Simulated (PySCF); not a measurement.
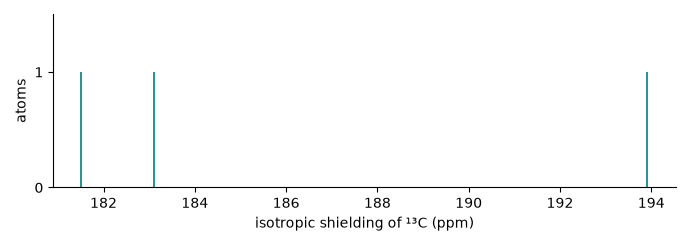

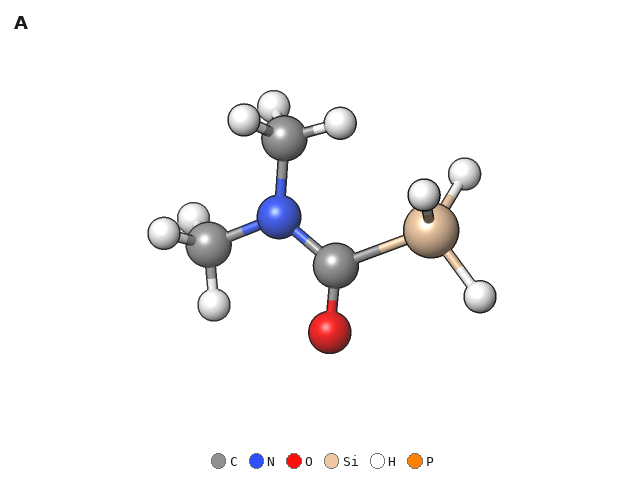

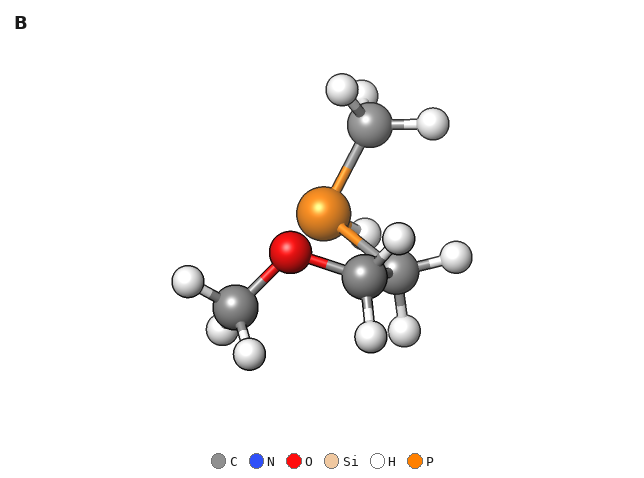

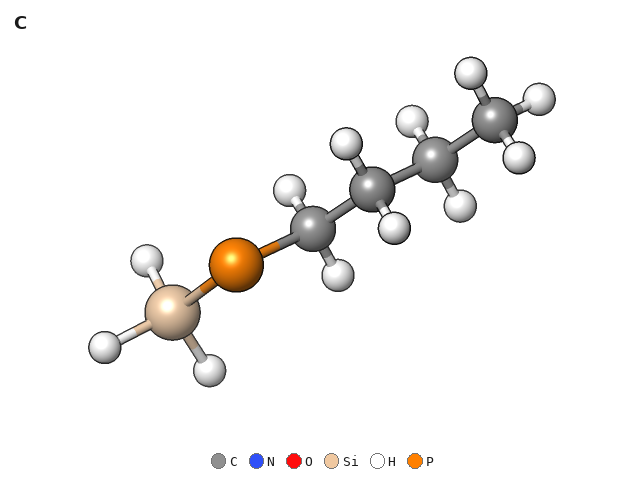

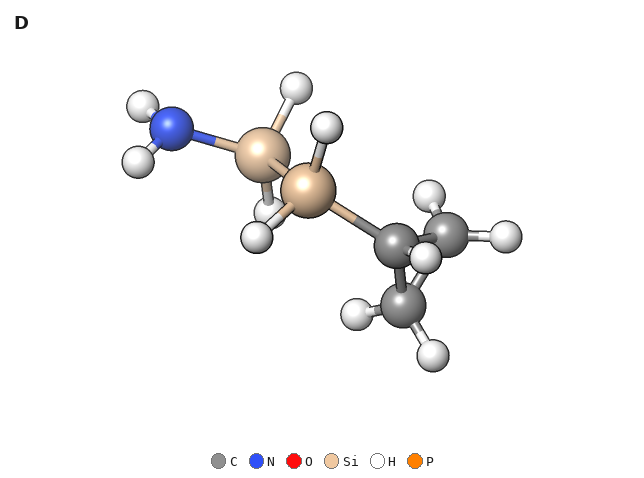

The sticks are computed shieldings of one of the molecules, for one fixed geometry (GFN2-xTB) with near-equal lines merged to their mean. Low shielding means a high chemical shift. Method: GIAO PBE0/pcSseg-1 NMR shielding, non-relativistic, gas phase (PySCF 2.14.0).

Match the spectrum to a structure.

D, `N[SiH2][SiH2]C1CC1`. Its 3 C atoms give lines at 181.5, 183.1, 193.9 ppm.

The geometry is semi-empirical. Around P, Si such bond lengths and angles can be off by a tenth of an ångström or more and by several degrees, and values that hang on the shape move with them.

Time and hardware: 4 timed runs behind this (PBE0/pcSseg-1 NMR shielding; inputs of 15 to 18 atoms) took 13 to 24 s of wall time each, on one thread of Arm Neoverse V2. The hosts were shared with other jobs, which can slow a run.
